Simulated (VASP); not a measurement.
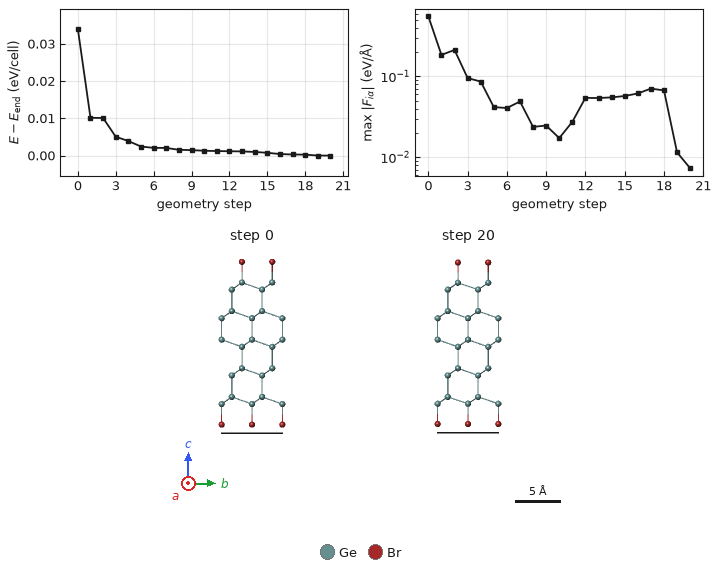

First and last geometry of a relaxation of a slab of composition Ge$_{5}$Br, with the history of the run. A ball-and-stick model of the 2 × 2 repeat of the cell, outlined in the plane, without the vacuum, seen along the a axis.

The run lets the atoms move in a fixed cell.

Computed with Kohn-Sham DFT of a periodic cell, LDA, VASP PAW LDA potentials, recommended in VASP.

Input file:
```
ALGO = Fast
DIPOL = 0.5 0.5 0.500
EDIFF = 1E-7
EDIFFG = -0.01
ENCUT = 520
IBRION = 2
IDIPOL = 3
ISIF = 2
ISMEAR = 0
KPAR = 4
LASPH = True
LCHARG = False
LDIPOL = True
LREAL = False
LWAVE = False
NELM = 120
NSW = 90
PREC = Accurate
SIGMA = 0.03
```

Run as
```bash
cat potpaw_LDA.64/Ge_d/POTCAR potpaw_LDA.64/Br/POTCAR > POTCAR
mpirun -np 4 vasp_std > vasp.out
```

Read the history and describe the run.

Answer. It converged. The largest moves relative to the layer's centre, 0.075 Å, are those of Br atoms. Largest moves by element: Br 0.075 Å, Ge 0.035 Å. The cell doesn't change. Near-neighbour distances that change, for instance: Br–Ge 2.340 → 2.300 Å, Ge–Ge 2.436 → 2.424 Å. The energy falls by 34.0 meV per cell of the calculation in 20 geometry steps. Largest force component: 0.55 eV/Å at the start, 0.0073 eV/Å at the end.

```json
{"step": "0", "E − E(0), meV/atom": "0.00", "largest force component, eV/Å": "0.5546"}
{"step": "1", "E − E(0), meV/atom": "-1.99", "largest force component, eV/Å": "0.1848"}
{"step": "2", "E − E(0), meV/atom": "-1.99", "largest force component, eV/Å": "0.2128"}
{"step": "3", "E − E(0), meV/atom": "-2.41", "largest force component, eV/Å": "0.0955"}
{"step": "4", "E − E(0), meV/atom": "-2.51", "largest force component, eV/Å": "0.0864"}
{"step": "5", "E − E(0), meV/atom": "-2.63", "largest force component, eV/Å": "0.0417"}
{"step": "6", "E − E(0), meV/atom": "-2.66", "largest force component, eV/Å": "0.0406"}
{"step": "7", "E − E(0), meV/atom": "-2.66", "largest force component, eV/Å": "0.0490"}
{"step": "8", "E − E(0), meV/atom": "-2.70", "largest force component, eV/Å": "0.0237"}
{"step": "9", "E − E(0), meV/atom": "-2.71", "largest force component, eV/Å": "0.0247"}
{"step": "10", "E − E(0), meV/atom": "-2.72", "largest force component, eV/Å": "0.0172"}
{"step": "11", "E − E(0), meV/atom": "-2.73", "largest force component, eV/Å": "0.0274"}
{"step": "12", "E − E(0), meV/atom": "-2.74", "largest force component, eV/Å": "0.0544"}
{"step": "13", "E − E(0), meV/atom": "-2.74", "largest force component, eV/Å": "0.0540"}
{"step": "14", "E − E(0), meV/atom": "-2.75", "largest force component, eV/Å": "0.0551"}
{"step": "15", "E − E(0), meV/atom": "-2.77", "largest force component, eV/Å": "0.0572"}
{"step": "16", "E − E(0), meV/atom": "-2.80", "largest force component, eV/Å": "0.0616"}
{"step": "17", "E − E(0), meV/atom": "-2.81", "largest force component, eV/Å": "0.0707"}
{"step": "18", "E − E(0), meV/atom": "-2.81", "largest force component, eV/Å": "0.0672"}
{"step": "19", "E − E(0), meV/atom": "-2.83", "largest force component, eV/Å": "0.0115"}
{"step": "20", "E − E(0), meV/atom": "-2.83", "largest force component, eV/Å": "0.0073"}
```

Cost: the LDA relaxation behind this (12 atoms in its input) took 31 min (wall time) on 4 MPI ranks of Intel Xeon Platinum 8559C (Emerald Rapids). The host was shared with other jobs, which can slow a run.
